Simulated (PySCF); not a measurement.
**C7H14AlN (SMILES [AlH3-][N+]#CCC1CCCC1): density, localisation and related maps**

```xyz
23

Al    3.2054   -0.9345    0.3635
N     2.5448    0.5832   -0.7456
C     1.5582    1.1509   -0.8986
C     0.3148    1.8255   -1.0628
C    -0.8243    1.0051   -0.4269
C    -1.0112   -0.3780   -1.0496
C    -1.8845   -1.1212   -0.0322
C    -1.6231   -0.4391    1.3256
C    -0.6000    0.6671    1.0467
H     2.7981   -0.3265    1.7626
H     2.2159   -2.0112   -0.2293
H     4.7211   -1.0351    0.0172
H     0.3871    2.8059   -0.5826
H     0.1249    1.9710   -2.1303
H    -1.7477    1.5837   -0.5344
H    -0.0389   -0.8684   -1.1331
H    -1.4681   -0.3404   -2.0382
H    -2.9373   -1.0342   -0.3027
H    -1.6339   -2.1792   -0.0042
H    -2.5464   -0.0111    1.7177
H    -1.2427   -1.1424    2.0627
H     0.4123    0.2756    1.1802
H    -0.7293    1.5261    1.7045
```

Geometry: GFN2-xTB.

Computed with PBE0/pcSseg-1, SCF density, gas phase, non-relativistic (PySCF).

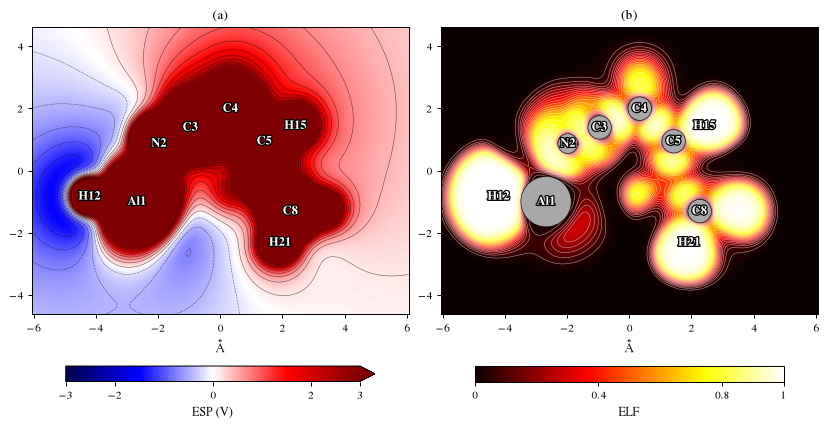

Figure 1. (a) electrostatic potential; (b) ELF on the plane of atoms N2, Al1 and H12. Grey discs cover the atomic cores in the ELF map.

**Describe what can be read from this map.**

Atoms in the plane: Al, N, C and H. C–N (1.15 Å): the ELF peaks at about 0.85 between the atoms: a multiple bond. C–C (1.42 Å): the ELF peaks at about 0.95 between the atoms; localised, covalent bonding. Al–N (1.99 Å): the ELF peaks at about 0.95 in the valence shell of N, 0.7 Å from its nucleus, and is about 0.60 at the midpoint. C–H (1.09 Å): the ELF climbs to about 1 towards the hydrogen, as it does in any bond to H; a covalent bond by its length. C–C (1.54 Å): the ELF peaks at about 0.95 between the atoms, as expected for a shared electron pair. In this plane, outside the dense part of the molecule, the potential is most negative (−1.5 V) near H12.

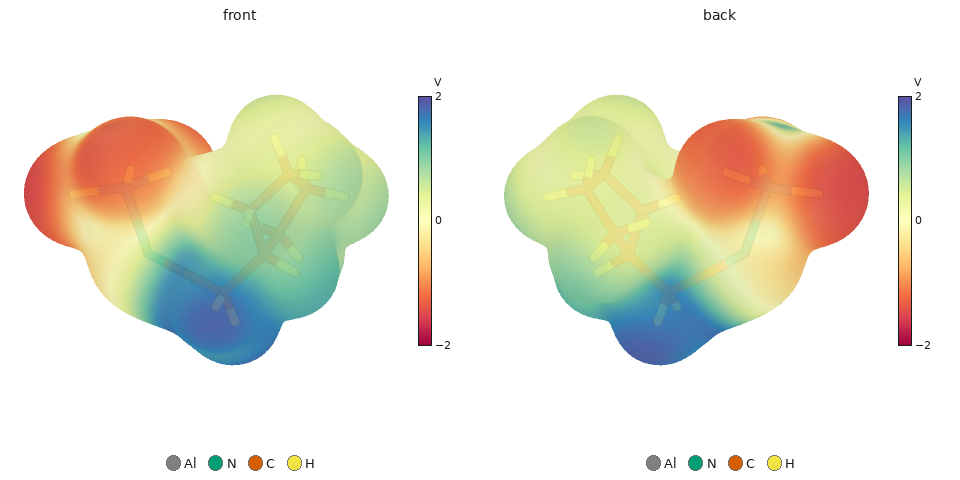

Figure 2. The electrostatic potential painted on the density surface at 0.002 e/bohr³, seen from the front and from behind; the colour scale runs from red (negative) to blue (positive).

**Describe the electrostatic potential map.**

The most negative region (about −1.5 V, or −35 kcal/mol for a unit charge) lies over H12, the most positive (about +1.9 V, or +44 kcal/mol for a unit charge) over H13 and H14.

**How polar is the molecule by this calculation?**

Its dipole moment is 7.43 D.

Run time: the PBE0/pcSseg-1 NMR shielding run behind this (23 atoms in its input) took 74 s on one thread of Arm Neoverse V1, with a peak memory of 1.1 GiB. The host was shared, so the time is rough.
